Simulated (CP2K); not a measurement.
# CH2ClFOZn (SMILES O[C](F)(Cl)[ZnH]): GFN2-xTB

What is the vertical electron affinity of CH2ClFOZn at GFN2-xTB? 

Program for the calculation: CP2K 2026.2.

5 further runs of the same task are left out: 1 that didn't finish, 4 set aside as unsound or not needed.

### Step 1. The structure to begin with

CH2ClFOZn has 7 atoms, charge 0, and is taken as a singlet. As SMILES, `O[C](F)(Cl)[ZnH]`. Geometry: a GFN2-xTB relaxation, a rough one for these elements and not checked as a minimum. This is one conformer, not always the lowest.

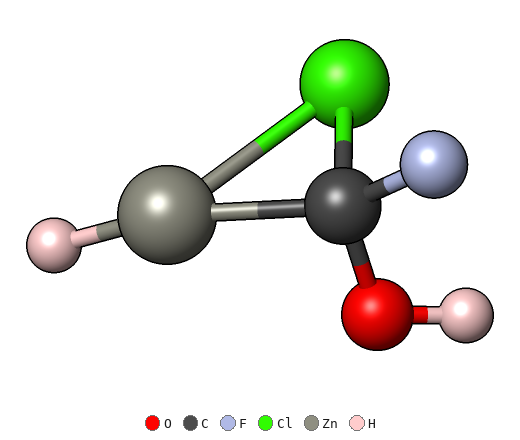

Viewed from a chosen angle; oxygen red, carbon dark grey, fluorine light blue, chlorine green, zinc grey, hydrogen pink.

### Step 2. Energy and forces at GFN2-xTB

qs.inp

```
&GLOBAL
  PROJECT qs
  RUN_TYPE ENERGY_FORCE
  PRINT_LEVEL MEDIUM
&END GLOBAL

&FORCE_EVAL
  METHOD Quickstep
  &DFT
    CHARGE 0
    MULTIPLICITY 1
    # Quickstep
    &QS
      METHOD XTB
      EPS_DEFAULT 1.0E-10
      &XTB
        GFN_TYPE TBLITE
        &TBLITE
          METHOD GFN2
        &END TBLITE
        CHECK_ATOMIC_CHARGES F
      &END XTB
    &END QS
    &POISSON
      PERIODIC NONE
      POISSON_SOLVER ANALYTIC
    &END POISSON
    &SCF
      SCF_GUESS ATOMIC
      EPS_SCF 1.0E-07
      MAX_SCF 150
      ADDED_MOS 2
      &DIAGONALIZATION
        ALGORITHM STANDARD
      &END DIAGONALIZATION
      &MIXING
        METHOD DIRECT_P_MIXING
        ALPHA 0.4
      &END MIXING
      &SMEAR ON
        METHOD FERMI_DIRAC
        ELECTRONIC_TEMPERATURE [K] 300
      &END SMEAR
    &END SCF
    &PRINT
      &MOMENTS
        PERIODIC F
        REFERENCE COM
        MAX_MOMENT 1
      &END MOMENTS
      &MO ON
        ENERGIES T
        OCCUPATION_NUMBERS T
        NDIGITS 6
        &EACH
          QS_SCF 0
        &END EACH
        ADD_LAST NUMERIC
      &END MO
      &HIRSHFELD OFF
      &END HIRSHFELD
    &END PRINT
  &END DFT
  # atoms, cell and kinds
  &SUBSYS
    &CELL
      ABC [angstrom] 10.4 12 11.7
      PERIODIC NONE
    &END CELL
    &COORD
      UNIT bohr
      O      0.8531924     0.4602995     2.1048148
      C      0.7865229    -1.0055800     0.0128123
      F      1.7120730    -3.3389382     0.5425026
      Cl    -2.7904263    -1.6425688    -0.5932606
      Zn    -0.0480557     1.8031578    -2.3276891
      H      0.4372259    -0.4911209     3.6259876
      H     -0.9505322     4.2147696    -3.3651487
    &END COORD
    &TOPOLOGY
      &CENTER_COORDINATES
      &END CENTER_COORDINATES
    &END TOPOLOGY
  &END SUBSYS
  &PRINT
    &FORCES ON
    &END FORCES
  &END PRINT
&END FORCE_EVAL
```

The run is started by

```
$ OMP_NUM_THREADS=1 cp2k.psmp qs.inp > qs.out
```

The program printed:

```text
CP2K| version string:                                       CP2K version 2026.2
[...]
 GLOBAL| Method name                                                        CP2K
[...]
 GLOBAL| Run type                                                   ENERGY_FORCE
[...]
                             - Atoms:                                          7
[...]
                             - Spherical basis functions:                     27
[...]
 Number of electrons:                                                         28
[...]
  *** SCF run converged in    24 steps ***
[...]
  Fermi energy:                                                -0.25360450464573
[...]
 TB_DIPOLE| Moment [Debye]          0.54026102       2.60905239      -0.51138588
 TB_DIPOLE| Derivative [a.u.]       0.00000000       0.00000000       0.00000000
[...]
 ENERGY| Total FORCE_EVAL ( QS ) energy [hartree]            -17.044590964442548
 FORCES| Atomic forces [hartree/bohr]
 FORCES|   Atom     x               y               z               |f|
 FORCES|      1 -8.37892093E-05  7.36530188E-05 -9.44977373E-06   1.11958461E-04
 FORCES|      2 -3.10502671E-04 -3.12551141E-04 -1.34112236E-04   4.60528192E-04
 FORCES|      3  6.47636593E-06 -2.25469017E-07  1.99796918E-05   2.10043385E-05
 FORCES|      4  3.20281135E-04 -9.15572883E-06  1.32520435E-04   3.46735488E-04
 FORCES|      5  9.64632435E-05  7.14135965E-05 -8.29595897E-05   1.45901860E-04
 FORCES|      6  1.66725913E-05  2.08136309E-05  9.94681952E-05   1.02981088E-04
 FORCES|      7 -4.56014559E-05  1.56052093E-04 -2.54467221E-05   1.64557844E-04
 FORCES| Sum    -2.25852865E-17  1.08420217E-17 -4.73050960E-17
 FORCES| Total atomic force                                       5.35295873E-17
[...]
```

Wall time 0.47 s (1 thread of Arm Neoverse N1, shared host); peak memory 0.14 GiB.

### Step 3. The doublet anion

Changes to qs.inp since step 2:

```diff
@@ -7,7 +7,7 @@
 &FORCE_EVAL
-  METHOD Quickstep
+  METHOD QS
   &DFT
-    CHARGE 0
-    MULTIPLICITY 1
-    # Quickstep
+    CHARGE -1
+    MULTIPLICITY 2
+    UKS T
     &QS
@@ -31,3 +31,3 @@
       MAX_SCF 150
-      ADDED_MOS 2
+      ADDED_MOS 8
       &DIAGONALIZATION
@@ -63,3 +63,2 @@
   &END DFT
-  # atoms, cell and kinds
   &SUBSYS
```

The run is started by

```
$ OMP_NUM_THREADS=1 cp2k.psmp -i qs.inp -o qs.out
```

The program printed:

```text
CP2K| version string:                                       CP2K version 2026.2
[...]
 GLOBAL| Method name                                                        CP2K
[...]
 GLOBAL| Run type                                                   ENERGY_FORCE
[...]
                             - Atoms:                                          7
[...]
                             - Spherical basis functions:                     27
[...]
 Number of electrons:                                                         15
[...]
  *** SCF run converged in    32 steps ***
[...]
  Fermi energy:                                                 0.00403898851982
[...]
 TB_DIPOLE| Moment [Debye]          1.69518979       1.65911105      -0.60997521
 TB_DIPOLE| Derivative [a.u.]       0.00000000       0.00000000       0.00000000
[...]
 ENERGY| Total FORCE_EVAL ( QS ) energy [hartree]            -17.156553504842705
 FORCES| Atomic forces [hartree/bohr]
 FORCES|   Atom     x               y               z               |f|
 FORCES|      1  7.64537532E-03  2.03306524E-02  3.29108704E-02   3.94323799E-02
 FORCES|      2  4.11274516E-02  5.12863680E-03 -1.15121258E-02   4.30151047E-02
 FORCES|      3  3.05049171E-02 -3.51233843E-02  1.66090028E-02   4.93969743E-02
 FORCES|      4 -8.05498843E-02 -9.94924207E-03 -1.10614623E-02   8.19123142E-02
 FORCES|      5  2.42289037E-02 -1.74983833E-02 -2.03965352E-02   3.61835852E-02
 FORCES|      6 -2.59353332E-03 -2.03257588E-03 -1.33579753E-03   3.55557799E-03
 FORCES|      7 -2.03632301E-02  3.91442963E-02 -5.21395246E-03   4.44310969E-02
 FORCES| Sum    -1.04083409E-17 -1.11022302E-16  7.71951947E-17
 FORCES| Total atomic force                                       1.35622208E-16
[...]
```

It took 0.57 s on 1 thread of Arm Neoverse N1, shared host; peak memory 0.14 GiB.

### Step 4. Outcome

At GFN2-xTB:

```
                                                    quantity         value
                             singlet CH2ClFOZn: total energy  -17.04459 Eh
singlet CH2ClFOZn: dipole moment (from atomic charges alone)        2.71 D
                              singlet CH2ClFOZn: HOMO energy     -11.00 eV
                              singlet CH2ClFOZn: LUMO energy      -6.00 eV
                            singlet CH2ClFOZn: HOMO–LUMO gap       4.99 eV
                 singlet CH2ClFOZn: largest force on an atom    0.024 eV/Å
                                 doublet anion: total energy  -17.15655 Eh
           doublet anion: HOMO energy (highest over α and β)      -0.08 eV
            doublet anion: LUMO energy (lowest over α and β)       0.30 eV
                     doublet anion: largest force on an atom    4.212 eV/Å
           vertical electron affinity (to the doublet anion)      3.047 eV
```

**Reading.** At fixed nuclei the extra electron is bound by 3.05 eV (294 kJ/mol). A minimal valence basis can't be trusted even for the sign of an electron affinity. No empirical shift is applied, and without it xTB methods put this difference several eV too high. The dipole (singlet CH2ClFOZn) comes from point charges on the atoms alone, without atomic dipoles, so it is partial.
